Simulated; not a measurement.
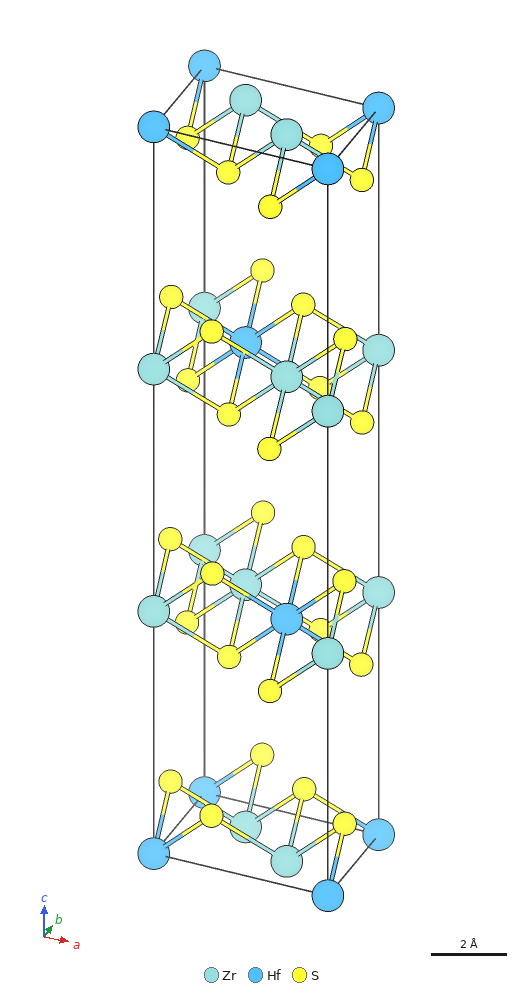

The image is a ball-and-stick drawing of a crystal, viewed slightly off an axis. The conventional unit cell is outlined; an atom on or near a face, edge or corner is repeated at each equivalent position.

HfZr₂S₆, space group R-3 (No. 148), a = 6.364 Å, b = 6.364 Å, c = 20.328 Å, α = 90.00°, β = 90.00°, γ = 120.00°. The initial geometry was a structure type filled with these elements by a generator (whether the compound takes this form wasn't checked). Earlier steps of the study may have refined or changed the cell and positions. An electronic-structure calculation with the program was run on it.

This one geometry was computed with an electronic-structure code (DFT, plane waves, PAW) at three levels of theory: r2SCAN, PBEsol and PBE.

Which level gives the highest pressure at this volume, and what does that say about its equilibrium volume?

Answer. Highest: PBE (0.0 GPa), which points to the largest equilibrium volume. Lowest, with the smallest volume: PBEsol (-2.6 GPa). Levels within 0.5 GPa of each other can't be told apart.

How does the band gap change with the level of theory?

Answer. PBEsol: a gap of 1.08 eV, indirect; PBE: a gap of 1.16 eV, indirect; r2SCAN: a gap of 1.49 eV, indirect.

Collect the results in a table.

Answer.
| level | cutoff (eV) | k-mesh of the run's cell | gap (eV) | pressure (GPa) |
| --- | --- | --- | --- | --- |
| r2SCAN | 500 | 6×6×6 | 1.49 | -0.6 |
| PBEsol | 420 | 6×6×6 | 1.08 | -2.6 |
| PBE | 420 | 6×6×6 | 1.16 | 0.0 |

Gaps are taken on the k-mesh, the band path or extra points of each run.

Wall times with 9 atoms in the input: PBE single point, 4.7 min; PBEsol single point, 4.9 min; r2SCAN single point, 6.4 min. They ran on one thread of Intel Xeon Platinum 8259CL (Skylake/Cascade Lake). Launch command: `dft run input.yaml --threads 1 --pin off --max-ram 2560MiB --backend cpu --events-out ev --progress --plain --runs-dir out`. The times give a sense of scale, and aren't a controlled comparison. The hosts were shared, so the times are rough. The program was a development build.
